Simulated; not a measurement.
# Heat capacity of SnCl from its phonons

A single layer of SnCl with a hexagonal cell, 5.4 Å from its lowest to its highest nuclei; a = 4.831 Å in the plane. The phonons behind the curve were computed with PBEsol from force constants that density-functional perturbation theory gave on 3 × 3 × 1 wavevectors.

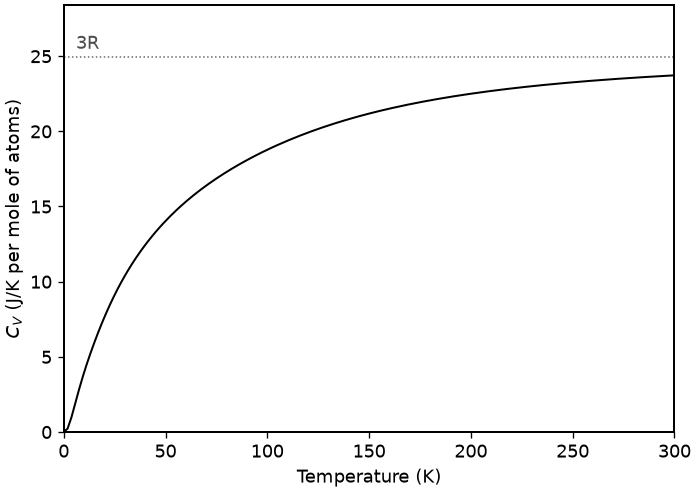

At 300 K the heat capacity is 23.7 J/K per mole of atoms, 95 % of the classical 3R = 24.9. It passes half of the classical value at 40 K. The highest phonon frequency is 370 cm⁻¹, which corresponds to 532 K: far below that temperature the stiffest modes are hardly excited. The calculation is harmonic and at constant volume, so a measured heat capacity at constant pressure lies somewhat higher at high temperature.

Run time: 17 min on 4 threads of Arm Neoverse V1, shared host (DFPT phonons, PBEsol, SnCl, 4 atoms, k-mesh 12×12×1, cutoff 420 eV, q-mesh 3×3×1).
